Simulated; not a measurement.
# Electronic density of states of amorphous 21HfO₂-79Al₂O₃ (mol %) by PBEsol, PBE, r²SCAN and HSE06

Amorphous 21HfO₂-79Al₂O₃ (mol %). The cell has 110 atoms. It was melted and quenched with a classical force field, with Zr in place of Hf, then relaxed with PBE. The same atoms were then run with PBEsol, PBE, r²SCAN and HSE06, each at the Γ point alone. Each curve has its zero at its own highest filled level.

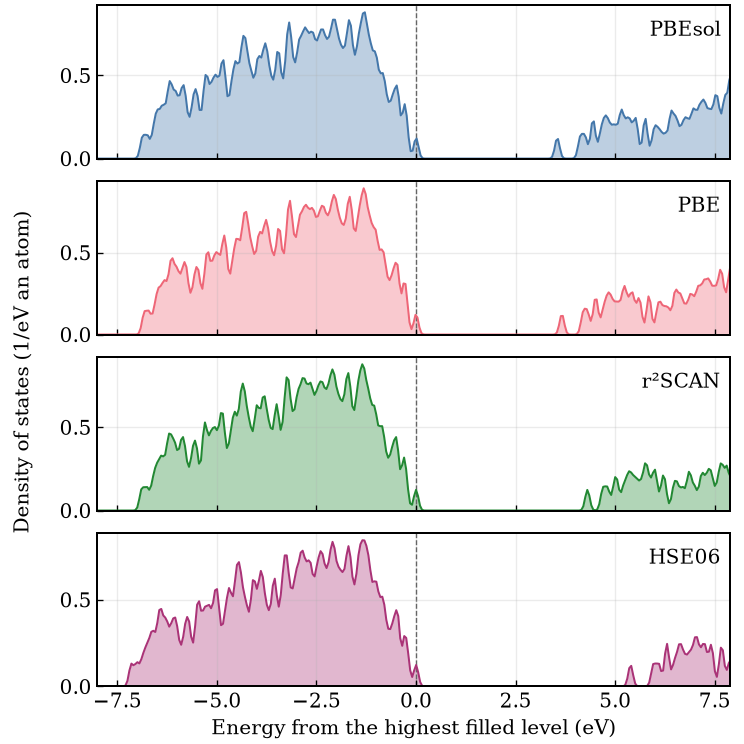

| functional | gap (eV) |
| --- | --- |
| PBEsol | 3.55 |
| PBE | 3.66 |
| r²SCAN | 4.30 |
| HSE06 | 5.39 |

The lone PBEsol peak at 3.5 eV is a single level: the Γ point catches only the bottom of that band here and with the other functionals, and more k-points would fill the empty stretch above it. From PBEsol to HSE06 the gap grows by 1.84 eV, from 3.55 to 5.39 eV. Spin–orbit coupling is left out.

Values given without a source come from calculations.

What the underlying runs cost (SCF and DOS, Hf5Al38O67, 110 atoms, k-mesh 1×1×1), all on 4 threads of Intel Xeon Platinum 8375C at 2.90GHz (Ice Lake), shared host:

| level | cutoff | wall time |
| --- | --- | --- |
| PBE | 420 eV | 15 s |
| HSE06 | 420 eV | 4.2 min |
| r2SCAN | 500 eV | 33 s |
| PBEsol | 420 eV | 14 s |
